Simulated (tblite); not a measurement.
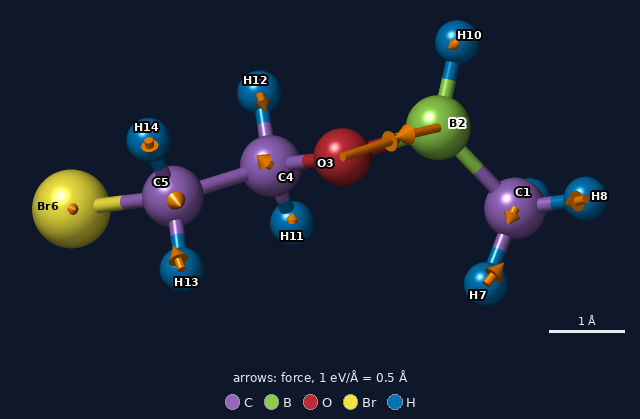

Starting geometry of C$_{3}$H$_{8}$BBrO with the computed forces as orange arrows. Style: ball-and-stick. Shown at a tilt.

Theory: GFN2-xTB geometry optimisation, gas phase (tblite). 

> What follows when this structure is relaxed?

It isn't relaxed: the largest force vector, on the O atom, is 2.32 eV/Å. The final displacements have little in common with the starting forces (cosine between the two patterns 0.24). An H atom moves most after the best rigid fit: 1.23 Å. By element the largest moves are H 1.23 Å, O 0.85 Å, Br 0.82 Å, C 0.29 Å, B 0.29 Å. Some distances before and after: B–O 1.489 → 1.333 Å, C–H 1.116 → 1.090 Å, B–C 1.571 → 1.591 Å, B–H 1.184 → 1.174 Å. Among the angles between lasting bonds that change: B–O–C 108.0° → 126.4°, O–B–H 119.0° → 112.9°, C–B–O 120.6° → 125.0°. Among other motions, groups turn about B–O by about 90°, C–O by about 60°, B–C by about 50°. Over 83 geometry steps the energy falls by 1.020 eV.

Timing: the GFN2-xTB geometry optimisation behind this (14 atoms in its input) took 1.5 s of wall time on one thread of Intel Xeon at 2.5 GHz, with a peak memory of 0.18 GiB. The host was shared, so the time is rough.
